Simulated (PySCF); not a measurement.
Frequency calculation of C2H4Se

System: C2H4Se (ethaneselenal), SMILES CC=[Se].
Method: B3LYP/pcSseg-1 displacements along normal modes, gas phase (PySCF 2.14.0).

The input sets isotopic masses.

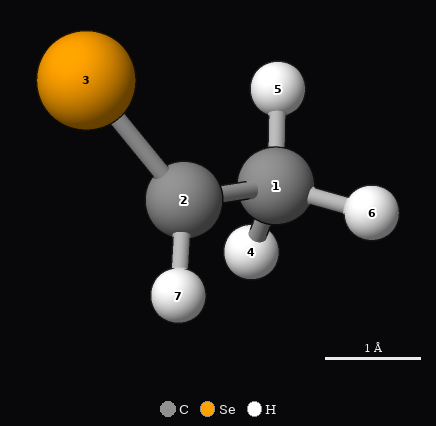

Figure 1. The structure (ball-and-stick view, seen at a tilt; atoms are numbered from 1 in the order of the input).

Input
```
{"job": {"xc": "B3LYP", "basis": "pcSseg-1", "grid": 2, "temperatures": [100, 700], "kind": "vib", "mass_numbers": [13, 12, 80, 1, 1, 1, 1]}, "charge": 0, "multiplicity": 1}
C     -0.681098    -0.076672     0.043349
C      0.778563     0.196522    -0.058412
Se     2.039771    -0.965782    -0.466616
H     -1.233343     0.571822    -0.653416
H     -0.920903    -1.121586    -0.167340
H     -1.042462     0.184891     1.049317
H      1.072808     1.230423     0.144807
```

The first line tells a small driver script what to run in PySCF; the rest is the geometry in Å.

Hardware: 1 CPU thread, shared host.

Launched with:
```bash
OMP_NUM_THREADS=1 python <driver script> task.json out
```

Output
```
mode    cm-1    km/mol   phi_rrr   E(+)/cm-1  E(-)/cm-1
  1    169.90     1.11      14.5      63.04      63.52
  2    339.59     1.03     -28.7      60.02      62.63
  3    731.76     0.20     -84.9     129.04     134.75
  4    757.19    22.29      -0.3     139.30     139.68
  5   1009.42     3.77      -1.1     181.99     182.24
  6   1027.94    27.79     -37.5     183.99     186.73
  7   1116.11    19.56     232.9     209.71     192.69
  8   1341.78    52.84     -36.1     240.73     243.74
  9   1367.70    12.73     -90.8     243.19     249.72
 10   1456.12    12.85       6.4     262.38     261.95
 11   1462.77     9.04      25.5     264.23     262.37
 12   2988.00     5.13    1174.0     582.21     497.77
 13   3028.80     5.27      -8.9     547.83     548.48
 14   3091.40     7.89    1715.9     622.44     499.37
 15   3115.47     7.89    1247.1     609.15     519.69
```

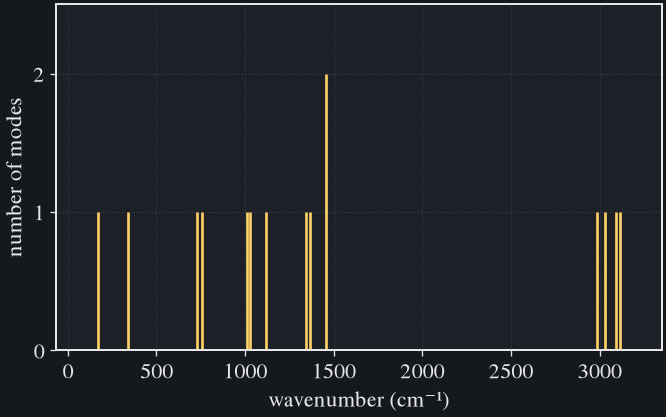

Figure 2. Harmonic vibrational wavenumbers from the force constants; neighbouring modes closer than 13 cm⁻¹ are counted in one stick. 15 modes from 170 to 3115 cm⁻¹, none imaginary.

Summary

- outcome: converged
- wavenumbers, lowest and highest: 170 and 3115 cm⁻¹
- wall time: 2.1 min
- peak memory: 0.52 GiB

Hardware: one thread of Intel Xeon 6975P-C. The machine was shared with other jobs.
